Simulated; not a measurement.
**Stack of Ti2CO2 MXene under Ti2NCl2 MXene, unshifted in a perpendicular field**

Aim: how the stack of Ti2CO2 MXene under Ti2NCl2 MXene, unshifted screens a field along its normal, and what the field does to its bands. A positive field points along +c.

Program: an electronic-structure code. Level of theory: plane-wave DFT, r2SCAN-D4, built-in PAW. Results are calculated unless marked as measured.

### 1. The starting structure

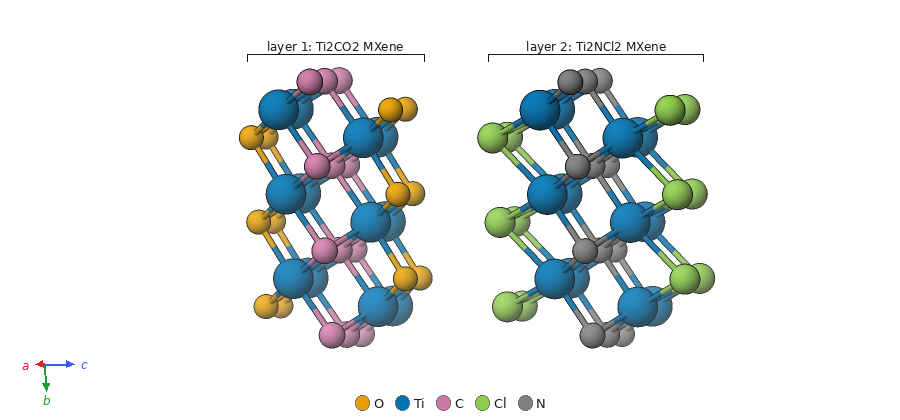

The starting structure, seen from the side, with the c axis across the page (oxygen orange, titanium blue, carbon pink, chlorine green, nitrogen grey). 2×3×1 cells are drawn. Some periodic images of atoms are drawn too.

The cell holds 10 atoms: 2 O, 4 Ti, 1 C, 2 Cl and 1 N. Cell: a = 3.064 Å, b = 3.064 Å, c = 57.994 Å, α = 90.0°, β = 90.0°, γ = 120.0°. Regions: layer 1: Ti2CO2 MXene, 5 atoms (2 O, 2 Ti and 1 C); layer 2: Ti2NCl2 MXene, 5 atoms (2 Cl, 2 Ti and 1 N). Vacuum lies along c.

### 2. Relaxing the slab

The starting cell is a guess, so the in-plane lattice and the atoms are relaxed first, with the slab cut off from its images along the normal.

The input, input.yaml:

```yaml
crystal:
  lattice:
    - [3.06449, 0.0, 0.0]
    - [-1.532245, 2.6539261896, 0.0]
    - [0.0, 0.0, 57.9937264598]
  atoms:
    - { symbol: O, position: [0.3333333333, 0.6666666667, 0.3836621883] }
    - { symbol: Ti, position: [0.6666666667, 0.3333333333, 0.4025997195], spin: 1.0 }
    - { symbol: C, position: [0.0, 0.0, 0.4236928995] }
    - { symbol: Ti, position: [0.3333333333, 0.6666666667, 0.4447860794], spin: 1.0 }
    - { symbol: O, position: [0.6666666667, 0.3333333333, 0.4637236106] }
    - { symbol: Cl, position: [0.3333333333, 0.6666666667, 0.5154533439] }
    - { symbol: Ti, position: [0.6666666667, 0.3333333333, 0.5452888642], spin: 1.0 }
    - { symbol: "N", position: [0.0, 0.0, 0.5658955778] }
    - { symbol: Ti, position: [0.3333333333, 0.6666666667, 0.5865022914], spin: 1.0 }
    - { symbol: Cl, position: [0.6666666667, 0.3333333333, 0.6163378117] }
  periodic: [true, true, false]
magnetization:
  spin_polarized: true
kpoints:
  mp_grid: { grid: [12, 12, 1] }
hamiltonian:
  xc: r2scan
  dispersion: d4
scf:
  occupations: { method: fermi_dirac, width: 0.05 }
  convergence: { dr2_threshold: 1.0e-09 }
relax:
  f_tol: 0.004
  max_steps: 90
  cell: {}
output:
  write_potential: true
  write_density: true
  volumetric_format: npy
```

The run is started by

```sh
$ dft run input.yaml --threads 4 --pin off --max-ram 12288MiB --backend cpu --events-out ev --progress --plain --runs-dir out
```

Numbers of over 12 decimals in the logs are rounded to 6 here.

Log:

```text
Warning: relax.cell: scf.convergence.dr2_threshold = 1e-9 eV is looser than the 1.81174129905e-10 eV advised for a relaxation that steers and ends on the stress (1e-10 eV for each atom of the cell: 10, times the square of relax.cell.stress_2d_tol = 0.05 N/m over 23.5 Å (the atoms' height at the walk's start and 5 Å past either face), 2.128e-2 GPa, over a crystal's default 0.05). What an SCF threshold leaves in a stress goes as its square root, and in the free energy as the threshold itself, and one threshold admits the most on a small cell: [figures from the program's tests cut] Set scf.convergence.dr2_threshold to 1.81174129905e-10 eV or tighter. [rest of the remark cut]
Engine: dft, x86_64-unknown-linux-gnu
Pseudopotentials: kind: paw
Pseudopotential: O, paw, valence charge 6, recommended cutoff 500 eV (meta_gga), O.paw
Pseudopotential: Ti, paw, valence charge 12, recommended cutoff 500 eV (meta_gga), Ti.paw
Pseudopotential: C, paw, valence charge 4, recommended cutoff 500 eV (meta_gga), C.paw
Pseudopotential: Cl, paw, valence charge 7, recommended cutoff 500 eV (meta_gga), Cl.paw
Pseudopotential: N, paw, valence charge 5, recommended cutoff 500 eV (meta_gga), N.paw
Functional definition: r2SCAN
  parameter k0 = 0.174
  parameter k1 = 0.065
  parameter a1 = 4.9479
  exchange = r2scan_x(k0 = k0, k1 = k1, a1 = a1)
  correlation = r2scan_c
Crystal: 10 atoms, lattice volume = 471.659 Å³
Basis set: ecut = 500 eV, 12091 PW (Γ), exchange–correlation on 96×96×1728 points (64 copies of the dense FFT grid, shifted against one another)
Bands: 54, of which v1, the nominal top of the filled ones, is band 42 counted from 1 (41 counted from 0)
Symmetry: 6 space group operations
Space group: P3m1 (ITA 156), of the structure as read, at distance tolerance 7.8e-5 Å
Magnetic group: BNS 156.49 (UNI 1279), of the structure as read, at distance tolerance 7.8e-5 Å
k-points: 19 of 144 (time reversal used)
Non-local potential: O, projectors of the file, l = 0: 2, l = 1: 2, l = 2: 1
Non-local potential: Ti, projectors of the file, l = 0: 3, l = 1: 2, l = 2: 3, l = 3: 1
Non-local potential: C, projectors of the file, l = 0: 2, l = 1: 2, l = 2: 1
Non-local potential: Cl, projectors of the file, l = 0: 2, l = 1: 2, l = 2: 2
Non-local potential: N, projectors of the file, l = 0: 2, l = 1: 2, l = 2: 1
PAW form: soft (Blöchl's): semilocal exchange-correlation on the pseudo side does not see the compensation charge
PAW frozen core: O, regenerated for the run's functional (the file was generated under x = pbe(κ = 0.804, μ = 0.219515), c = pbe(β = 0.066725))
PAW frozen core: Ti, regenerated for the run's functional (the file was generated under x = pbe(κ = 0.804, μ = 0.219515), c = pbe(β = 0.066725))
PAW frozen core: C, regenerated for the run's functional (the file was generated under x = pbe(κ = 0.804, μ = 0.219515), c = pbe(β = 0.066725))
PAW frozen core: Cl, regenerated for the run's functional (the file was generated under x = pbe(κ = 0.804, μ = 0.219515), c = pbe(β = 0.066725))
PAW frozen core: N, regenerated for the run's functional (the file was generated under x = pbe(κ = 0.804, μ = 0.219515), c = pbe(β = 0.066725))
PAW one-centre angular grid: O, 302 points (default); XC on 160 Gauss nodes
PAW one-centre angular grid: Ti, 590 points (default); XC on 160 Gauss nodes
PAW one-centre angular grid: C, 302 points (default); XC on 239 of its mesh's 2573 points in the sphere
PAW one-centre angular grid: Cl, 302 points (default); XC on 160 Gauss nodes
PAW one-centre angular grid: N, 302 points (default); XC on 160 Gauss nodes
Starting moments: Σ|m| = 4 μB on 4 of 10 sites
Initial wavefunctions: pseudopotential atomic-orbital guess
Functional: x = r2scan, c = r2scan; τ floored in thin density (d = 2e-4 eV/Å³)
SCF iter   1: F=—  HF=-13984.253400 eV  |F-HF|=—  |Δ(HF+E_count)|=         —  Δρ=4.84e-2 (↑4.84e-2 ↓3.73e-2)  dr2=1.38e2  dr2_τ=8.02e-1  dr2_m=8.32e-1  M=1.389 μB ∫|m|=1.894 μB  β_m=0.46  ethr=3.10e-3  ⟨swp⟩=10.8  Hψ=12652  notcnv=0
Mixer restart at iter 1: flushing history
preconditioner: auto → LDOS  [metal: Δε(μ)=0.041 eV  Ē_g=10.751 eV  σ=0.050 eV  W_gap=0.20  n_scr=36 (ndim 8)  ℏωp=12.2 eV  f_vac=0.710  D(μ)=2.44/eV (n_scr^D=16)]
spin=Collinear: LDOS preconditioning applied to the charge; magnetization (m = ρ↑ − ρ↓) channel mixes plain (no charge-response kernel on spin).
SCF iter   2: F=—  HF=-13974.791122 eV  |F-HF|=—  |Δ(HF+E_count)|=    9.46e0  Δρ=2.19e-2 (↑2.19e-2 ↓1.61e-2)  dr2=4.24e1  dr2_τ=1.20e-1  dr2_m=2.37e-1  M=1.333 μB ∫|m|=1.817 μB  β_m=1.00  ethr=3.10e-3  ⟨swp⟩=5.0  Hψ=5732  notcnv=0  defer=129  κ⁻¹=1.0e0(r=1)
SCF iter   3: F=—  HF=-13972.457077 eV  |F-HF|=—  |Δ(HF+E_count)|=    2.33e0  Δρ=1.09e-2 (↑9.84e-3 ↓1.09e-2)  dr2=1.20e0  dr2_τ=2.61e-2  dr2_m=4.40e-2  M=0.655 μB ∫|m|=1.299 μB  β_m=0.54  ethr=3.10e-3  ⟨swp⟩=4.4  Hψ=5523  notcnv=0  defer=117  κ⁻¹=3.5e-2(r=2)
SCF iter   4: F=—  HF=-13972.868907 eV  |F-HF|=—  |Δ(HF+E_count)|=   4.12e-1  Δρ=4.70e-3 (↑4.70e-3 ↓4.19e-3)  dr2=1.84e-1  dr2_τ=4.08e-3  dr2_m=2.08e-2  M=0.599 μB ∫|m|=1.112 μB  β_m=0.98  ethr=1.45e-3  ⟨swp⟩=4.0  Hψ=4242  notcnv=0  defer=115  κ⁻¹=7.8e-3(r=3)
SCF iter   5: F=—  HF=-13973.172811 eV  |F-HF|=—  |Δ(HF+E_count)|=         —  Δρ=4.01e-3 (↑4.01e-3 ↓3.83e-3)  dr2=1.15e-1  dr2_τ=3.16e-3  dr2_m=4.15e-2  M=0.150 μB ∫|m|=0.443 μB  β_m=0.41  ethr=2.22e-4  ⟨swp⟩=3.3  Hψ=4173  notcnv=0  defer=114  κ⁻¹=7.8e-3(r=3)
SCF iter   6: F=—  HF=-13973.181949 eV  |F-HF|=—  |Δ(HF+E_count)|=   9.14e-3  Δρ=3.25e-3 (↑3.25e-3 ↓2.99e-3)  dr2=4.21e-2  dr2_τ=8.45e-4  dr2_m=2.54e-2  M=0.111 μB ∫|m|=0.375 μB  β_m=0.30  ethr=1.39e-4  ⟨swp⟩=2.1  Hψ=2578  notcnv=0  defer=115  κ⁻¹=1.2e-4(r=4)
SCF iter   7: F=—  HF=-13973.197412 eV  |F-HF|=—  |Δ(HF+E_count)|=   1.55e-2  Δρ=7.72e-4 (↑7.07e-4 ↓7.72e-4)  dr2=6.68e-3  dr2_τ=8.05e-5  dr2_m=1.55e-3  M=0.017 μB ∫|m|=0.121 μB  β_m=0.30  ethr=5.07e-5  ⟨swp⟩=3.2  Hψ=4800  notcnv=0  defer=126  κ⁻¹=1.5e-5(r=5)
SCF iter   8: F=—  HF=-13973.198571 eV  |F-HF|=—  |Δ(HF+E_count)|=   1.16e-3  Δρ=4.81e-4 (↑4.81e-4 ↓4.25e-4)  dr2=6.98e-4  dr2_τ=1.67e-5  dr2_m=7.02e-4  M=0.011 μB ∫|m|=0.092 μB  β_m=0.30  ethr=8.05e-6  ⟨swp⟩=3.0  Hψ=3561  notcnv=0  defer=114  κ⁻¹=9.7e-6(r=6)
SCF iter   9: F=—  HF=-13973.199445 eV  |F-HF|=—  |Δ(HF+E_count)|=   8.74e-4  Δρ=3.14e-4 (↑2.89e-4 ↓3.14e-4)  dr2=1.45e-4  dr2_τ=9.03e-6  dr2_m=3.54e-4  M=0.007 μB ∫|m|=0.064 μB  β_m=0.30  ethr=8.41e-7  ⟨swp⟩=3.3  Hψ=4431  notcnv=0  defer=112  κ⁻¹=1.7e-6(r=7)
[...]
SCF iter   3: F=—  HF=-13974.168241 eV  |F-HF|=—  |Δ(HF+E_count)|=   2.07e-4  Δρ=1.87e-5 (↑1.87e-5 ↓1.87e-5)  dr2=6.29e-7  dr2_τ=4.80e-6  dr2_m=1.44e-13  M=0.000 μB ∫|m|=0.000 μB  β_m=0.53  ethr=1.49e-9  ⟨swp⟩=3.4  Hψ=4146  notcnv=0  κ⁻¹=2.0e-2(r=2)
SCF iter   4: F=—  HF=-13974.168474 eV  |F-HF|=—  |Δ(HF+E_count)|=   2.32e-4  Δρ=1.02e-5 (↑1.02e-5 ↓1.02e-5)  dr2=1.46e-7  dr2_τ=5.84e-7  dr2_m=7.86e-14  M=0.000 μB ∫|m|=0.000 μB  β_m=1.00  ethr=7.57e-10  ⟨swp⟩=3.8  Hψ=4632  notcnv=0  κ⁻¹=5.7e-3(r=3)
SCF iter   5: F=—  HF=-13974.168626 eV  |F-HF|=—  |Δ(HF+E_count)|=   1.53e-4  Δρ=3.88e-6 (↑3.88e-6 ↓3.88e-6)  dr2=3.09e-8  dr2_τ=3.12e-8  dr2_m=2.49e-14  M=0.000 μB ∫|m|=0.000 μB  β_m=0.37  ethr=1.76e-10  ⟨swp⟩=4.3  Hψ=5283  notcnv=0  κ⁻¹=2.2e-3(r=4)
SCF iter   6: F=—  HF=-13974.168654 eV  |F-HF|=—  |Δ(HF+E_count)|=   2.76e-5  Δρ=1.72e-6 (↑1.72e-6 ↓1.72e-6)  dr2=1.03e-8  dr2_τ=4.92e-9  dr2_m=1.32e-14  M=0.000 μB ∫|m|=0.000 μB  β_m=0.30  ethr=3.72e-11  ⟨swp⟩=4.2  Hψ=5235  notcnv=0  κ⁻¹=4.0e-4(r=5)
SCF iter   7: F=—  HF=-13974.168663 eV  |F-HF|=—  |Δ(HF+E_count)|=   9.61e-6  Δρ=5.09e-7 (↑5.09e-7 ↓5.09e-7)  dr2=2.09e-9  dr2_τ=3.62e-10  dr2_m=4.31e-15  M=0.000 μB ∫|m|=0.000 μB  β_m=0.30  ethr=1.24e-11  ⟨swp⟩=4.2  Hψ=4833  notcnv=0  κ⁻¹=2.9e-5(r=6)
SCF iter   8: F=—  HF=-13974.168665 eV  |F-HF|=—  |Δ(HF+E_count)|=   1.41e-6  Δρ=2.21e-7 (↑2.21e-7 ↓2.21e-7)  dr2=1.18e-9  dr2_τ=5.98e-11  dr2_m=1.58e-15  M=0.000 μB ∫|m|=0.000 μB  β_m=0.35  ethr=2.52e-12  ⟨swp⟩=4.3  Hψ=5045  notcnv=0  κ⁻¹=8.4e-6(r=7)
SCF iter   9: F=-13974.168665 eV  HF=-13974.168665 eV  |F-HF|=1.32e-8  |Δ(HF+E_count)|=   1.30e-7  Δρ=6.46e-8 (↑6.46e-8 ↓6.45e-8)  dr2=2.32e-10  dr2_τ=4.51e-12  dr2_m=3.60e-16  M=0.000 μB ∫|m|=0.000 μB  ethr=1.20e-12  ⟨swp⟩=15.0  Hψ=14437  notcnv=0
the starting moments were not kept: the SCF closed with an absolute magnetisation of 4.2e-8 μB, where they sum to 4 μB in size (4 sites). That is at most 0.1 of that sum. Measured as dr2_m measures the in/out step, that magnetisation stands 1.6e-16 eV from none, at or under the dr2_threshold of 1.0e-9 eV: it is no larger than a step whose dr2_m would equal this threshold.
SCF 8 converged in 9 iterations: F = -13974.168665 eV  dr2 = 2.32e-10
relax step   8: F+E_penalty+E_count = -13974.16866500 eV  Δ(F+E_penalty+E_count) = -1.218e-3 eV  max|allowed force component| = 2.163e-3 eV/Å  Δτ_max = 0.0000 Å  P = -0.003 N/m  Ω = 482.255 Å³  fix = [c, alpha, beta]  reactions: c -0.000 N/m  stress off target by 2.64e-3 N/m on what of the cell is left free  SCF on the basis re-selected at this cell (its energy is not comparable with the rows above)  (9 SCF iters)
basis re-selected at this cell: Δ(F+E_penalty+E_count) = -1.218e-3 eV, ΔP = -0.002 N/m vs the last step (what re-selecting the basis moved, of the pressure what is left beyond the Pulay correction that the steps carried, after the strain that the cell walked since its last selection, with what the two solves' SCF thresholds leave and, on support functions, any second-order correction that the steps lacked; it is no m [...]
WARN: The output density's exchange-correlation potential varies sharply where the density is thin. Do not read a vacuum level from v_tot or v_xc, or from such a field of the output density. On a cell that repeats whose density bears no net charge and no dipole along the vacuum's axis use v_es (v_loc + v_h of the components); under efield.dipole_correction with no amplitude use v_es + v_field, which holds any externa [...]
SCF converged after 9 iterations
Stability not checked: this state was not tested for a lower state beside it, because the mixer in use, unlike msr1, does not test its closes by its own steps (another_mixer; see scf.mixing.algorithm and scf.lower_state_search)
Magnetization: 0.0000 μB (41.5000 up, 41.5000 down)
Absolute magnetization: 0.0000 μB (∫|ρ↑−ρ↓|, with the PAW one-centre terms)
Spin contamination: 0.0000 ħ² per cell (⟨S²⟩ above its minimum at these occupations)
Per-site moments (μB) at R_I (Å): [(6.188042938601633e-9, 0.818232), (-3.4567318992796474e-9, 0.818232), (8.982590687989226e-10, 0.908733), (1.1816511354248595e-9, 0.821379), (-1.842870553089693e-9, 0.821379), (3.126776255093502e-10, 1.014376), (-1.7714658025348555e-9, 0.856750), (1.4684989090005323e-9, 0.855626), (4.497865749527631e-9, 0.855626), (-2.2300412741158464e-9, 1.018658)]
Free energy (F): -13974.168665 eV
Harris-Foulkes:  -13974.168665 eV  (|F-HF|=1.32e-8)
Internal energy: -13974.144596 eV  (E = F + TS)
E sigma→0 (E₀):  -13974.156630 eV
Entropy (-TS):   -0.024069 eV (-2.407 meV/atom)
Fermi energy:    -4.663076 eV
--- Per-component energies (eV) ---
  E_band       = -2130.116268
  E_kinetic    = 1995.101756
  E_local      = -724589.648568  (includes V_loc(G=0)·N_el)
  E_nonlocal   = 243.293630
  E_hartree    = 361062.559233
  E_xc         = -841.978164
  E_vxc        = -1172.981449  (∫ρ·V_xc dr)
  E_paw        = -6104.934973  (= ΣΔE_a)
  E_vpaw       = -803.544185  (= ΣTr[D̂ρ^β])
  E_aug_tail   = 0.002505  (compensation charges beyond the density's cutoff)
  E_vtau       = 72.543205  (kinetic-family band-sum trace: ∫τ·v_τ [+ j·A + Jᵃ·Aᵃ] dr)
  E_ewald      = 354263.666937
  E_disp       = -0.802091  (pairwise vdW)
  E_core_change = -1.404862  (= ΣΔE_core)
  E_smearing   = -0.024069  (= −TS)
  E_closure    = -0.000000  (closes the sum)
  Σ components = -13974.168665   (vs F -13974.168665, Δ=0.00e0)
--- Forces (eV/Å), atoms counted from 1 ---
  atom   1  O     -0.00000000     0.00000000    -0.00011033
  atom   2  Ti     0.00000000     0.00000000     0.00096846
  atom   3  C      0.00000000     0.00000000    -0.00094813
  atom   4  Ti    -0.00000000    -0.00000000     0.00014692
  atom   5  O      0.00000000    -0.00000000    -0.00004875
  atom   6  Cl     0.00000000     0.00000000    -0.00097874
  atom   7  Ti     0.00000000    -0.00000000     0.00216482
  atom   8  N     -0.00000000    -0.00000000    -0.00044527
  atom   9  Ti     0.00000000     0.00000000    -0.00153873
  atom  10  Cl    -0.00000000    -0.00000000     0.00080791
  max |Σ_I F_I| component: 1.82e-5 eV/Å
--- 2D stress c σ (N/m, compression-positive) ---
       -0.002639       0.000000       0.000000
        0.000000      -0.002639      -0.000000
        0.000000      -0.000000      -0.000000
  P = ½ c Tr σ = -0.0026 N/m
--- Band table (eV; the first three rows and the last of 38) ---
  k-point 0 ↑: bands = [... 38 lower, -5.3779, -5.3779, -5.3338, -5.3338, -4.6499, -4.5098, -4.5098, -3.6161, ... 8 higher]
  k-point 1 ↑: bands = [... 38 lower, -6.0066, -5.7685, -5.4949, -5.2265, -4.6054, -4.2673, -4.0587, -3.7982, ... 8 higher]
  k-point 2 ↑: bands = [... 38 lower, -6.3419, -6.1272, -5.9103, -4.8647, -4.4787, -4.3569, -3.7278, -3.6471, ... 8 higher]
  k-point 18 ↓: bands = [... 38 lower, -8.0366, -7.9599, -4.7252, -4.6373, -4.6276, -4.0076, -3.6308, -3.6113, ... 8 higher]
  the weakly bound empty levels are not read free of the cell's end (no_gap_told)
--- Relaxed structure (7 steps of the walk, 7 accepted, 1 SCFs on fresh bases) ---
  F+E_penalty+E_count = -13974.16866500 eV   max|allowed force component| = 2.163e-3 eV/Å   (the final SCF, on the basis selected at the relaxed cell)
  cell:  # Å, volume = 482.2553 Å³
    - [3.098722, 0.0, 0]
    - [-1.549361, 2.683572, 0]
    - [0, 0, 57.9937264598]
  atoms:
    - { symbol: O, position: [0.333333, 0.666667, 0.390306] }
    - { symbol: Ti, position: [0.666667, 0.333333, 0.405079] }
    - { symbol: C, position: [0, 0, 0.427468] }
    - { symbol: Ti, position: [0.333333, 0.666667, 0.449634] }
    - { symbol: O, position: [0.666667, 0.333333, 0.464709] }
    - { symbol: Cl, position: [0.333333, 0.666667, 0.514850] }
    - { symbol: Ti, position: [0.666667, 0.333333, 0.543942] }
    - { symbol: N, position: [0, 0, 0.562134] }
    - { symbol: Ti, position: [0.333333, 0.666667, 0.580234] }
    - { symbol: Cl, position: [0.666667, 0.333333, 0.609586] }
```

The job ended after 9.6 min (4 threads of Intel Xeon Platinum 8259CL at 2.50GHz (Skylake/Cascade Lake), shared host; peak memory 2.6 GiB).

Step by step:

| step | energy less that of the first step (eV) | largest force component (eV/Å) | volume (Å³) |
| --- | --- | --- | --- |
| 1 | 0.0000 | 4.1187 | 471.66 |
| 2 | -0.9104 | 0.8561 | 487.08 |
| 3 | -0.9548 | 0.3695 | 478.76 |
| 4 | -0.9669 | 0.0690 | 482.10 |
| 5 | -0.9674 | 0.0169 | 482.19 |
| 6 | -0.9674 | 0.0054 | 482.26 |
| 7 | -0.9674 | 0.0023 | 482.26 |
| 8* | -0.9686 | 0.0022 | 482.26 |

Relaxation steps marked * repeat the geometry before them on a plane-wave basis chosen anew for their cell, so energy and pressure can jump there.

Forces are held to the 6 operations that the run works with; a distortion that breaks them can't arise in this run.

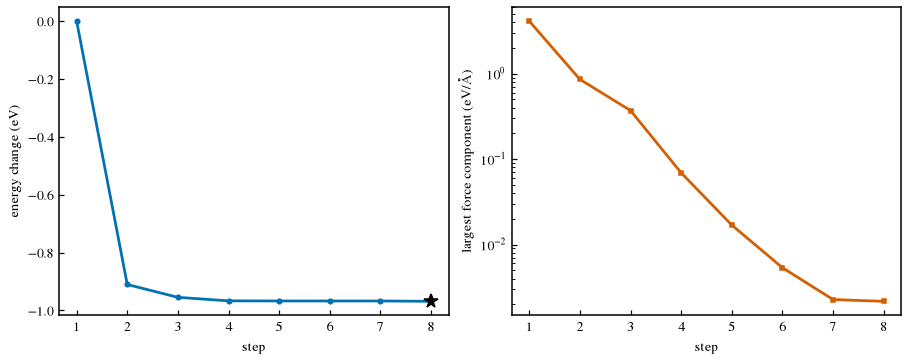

Energy and largest force along the relaxation. Stars mark steps on a basis chosen anew.

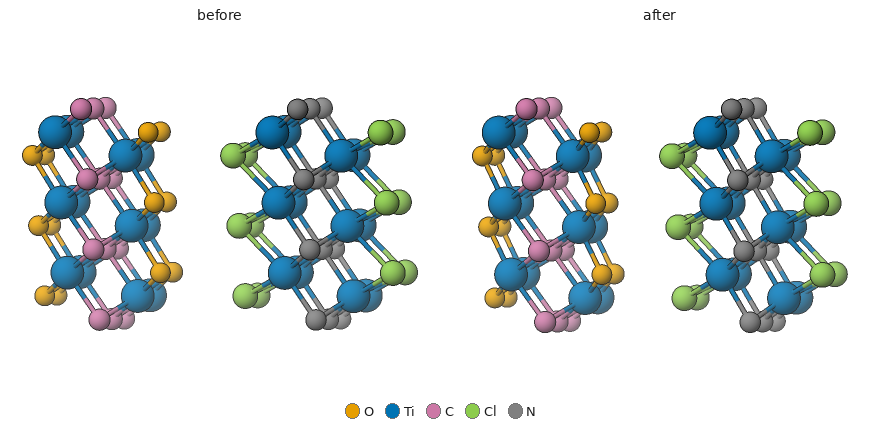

Before and after, at one scale.

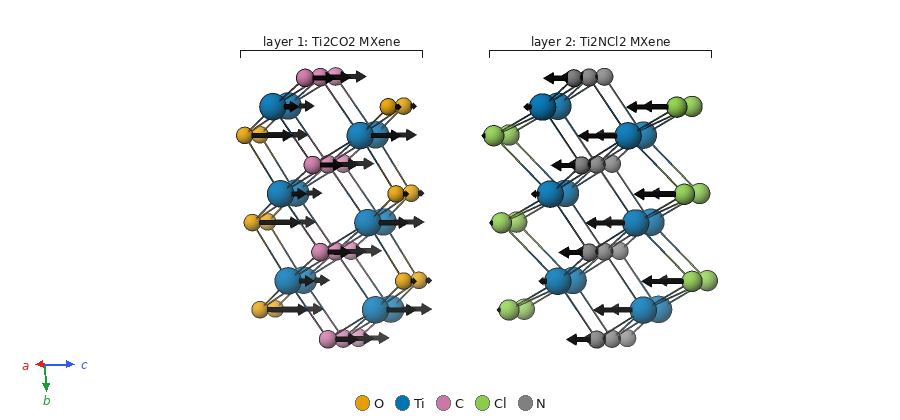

Displacements in the relaxation, exaggerated, measured against the changing cell; the longest in the cell stands for 0.39 Å. 2×3×1 cells are drawn. Some periodic images of atoms are drawn too.

| cell as run | before | after | change |
| --- | --- | --- | --- |
| a (Å) | 3.064 | 3.099 | +1.1 % |
| b (Å) | 3.064 | 3.099 | +1.1 % |

The atoms that moved most (Å, along periodic axes as changes of fractional coordinates times the final cell, across vacuum about the mean position):

| atom | dx | dy | dz | length |
| --- | --- | --- | --- | --- |
| Cl10 | 0.000 | 0.000 | -0.392 | 0.392 |
| O1 | 0.000 | 0.000 | 0.385 | 0.385 |
| Ti9 | 0.000 | 0.000 | -0.364 | 0.364 |
| Ti4 | 0.000 | 0.000 | 0.281 | 0.281 |
| C3 | 0.000 | 0.000 | 0.219 | 0.219 |
| N8 | 0.000 | 0.000 | -0.218 | 0.218 |
| Ti2 | 0.000 | 0.000 | 0.144 | 0.144 |
| Ti7 | 0.000 | 0.000 | -0.078 | 0.078 |

Numbers from this step:

```yaml
energy_at_zero_smearing: -13974.1566 eV
```

The lattice constant a goes from 3.064 to 3.099 Å.

[end of part 1 of 3]

[Logs are printed without paths, hosts, clocks, repeated set-up lines and the standing remarks that a program may print on its own settings, such as how far it seeks lower states.]

[Hosts, paths, dates, database ids (printed as entryN), source tags and the programs' standing remarks are cut or masked in the printed files.]

[Maps of the electrostatic potential energy from the program leave out the sawtooth potential of an applied field or a dipole correction, so their vacuum need not be flat; planar profiles and work functions include it.]
